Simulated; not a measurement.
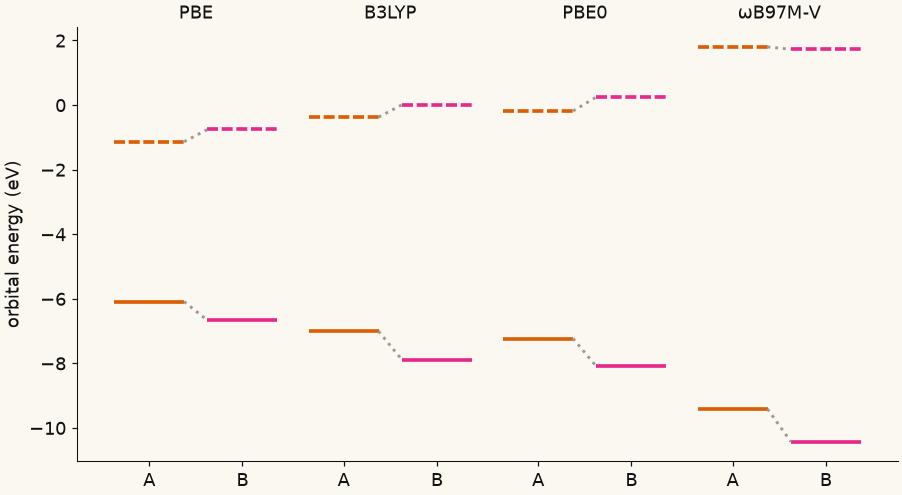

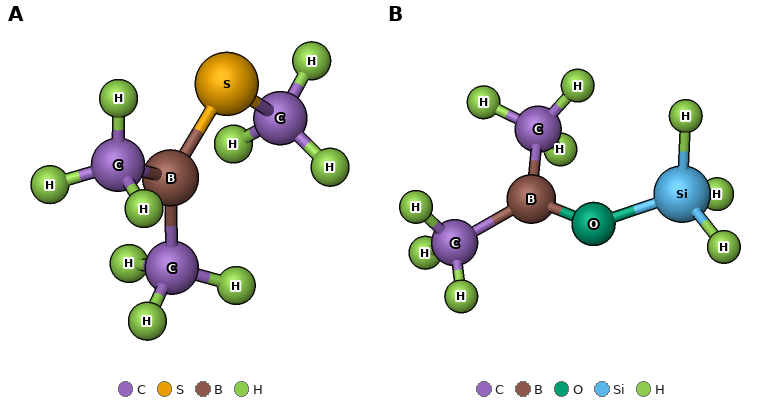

One change: A, C₃H₉BS (SMILES CSB(C)C), becomes B, C₂H₉BOSi (SMILES CB(C)O[SiH3]). CH₃S (bound through S) on B is replaced by SiH₃O (bound through O). HOMO (solid) and LUMO (dashed) computed in def2-TZVPP at PBE0-D4/def2-TZVP geometries, both minima by their frequencies, gas phase. Empty levels above zero depend strongly on the basis.

> What does the change do to HOMO and LUMO?

PBE: the HOMO falls by 0.58 eV, the LUMO rises by 0.38 eV, and the separation goes from 4.95 to 5.91 eV. B3LYP: the HOMO falls by 0.89 eV, the LUMO rises by 0.38 eV, and the separation goes from 6.63 to 7.90 eV. PBE0: the HOMO falls by 0.87 eV, the LUMO rises by 0.43 eV, and the separation goes from 7.05 to 8.35 eV. ωB97M-V: the HOMO falls by 1.01 eV, the LUMO falls by 0.07 eV, and the separation goes from 11.22 to 12.15 eV.

> Do the functionals agree on the effect?

Not on every direction; the HOMO shift lies between −1.01 and −0.58 eV and the LUMO shift between −0.07 and 0.43 eV, while the separations themselves differ by up to 6.3 eV between functionals.

Note: one conformer of each flexible molecule.
